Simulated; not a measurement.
# The band structure of 1T-GeCl₂ monolayer

1T-GeCl₂ monolayer, a = 3.889 Å in the plane. These bands were computed with PBE (a plane-wave cutoff of 420 eV and 18 × 18 × 1 k-points). Zero is the top of the valence band.

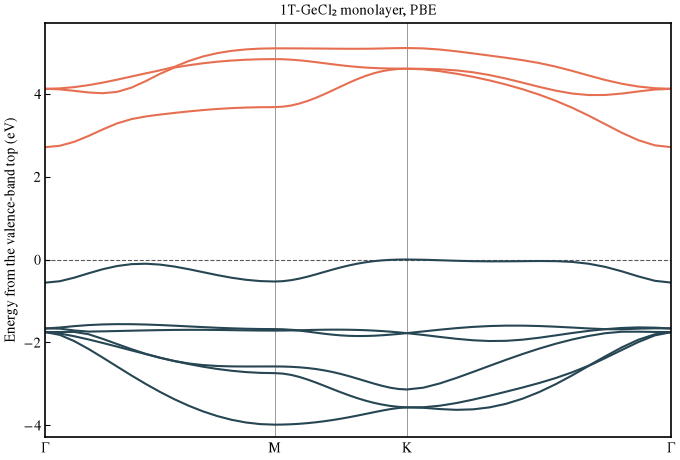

## Questions

1. Where on the path is the highest filled state?
2. Where is the bottom of the conduction band?
3. Is the gap on this path direct, and how large is it?

## Answers

1. At K.
2. At Γ.
3. Indirect, 2.71 eV; the smallest vertical gap is 3.27 eV.

Gaps from PBE tend to fall short of measured ones, often by a third or more. The run leaves out spin–orbit coupling, which splits some of these bands by up to a few tenths of an eV.

The run (SCF, bands and DOS, PBE-D3(BJ), GeCl2, 3 atoms, k-mesh 18×18×1, cutoff 420 eV) took 19 s on 2 threads of Arm Neoverse V1, shared host.
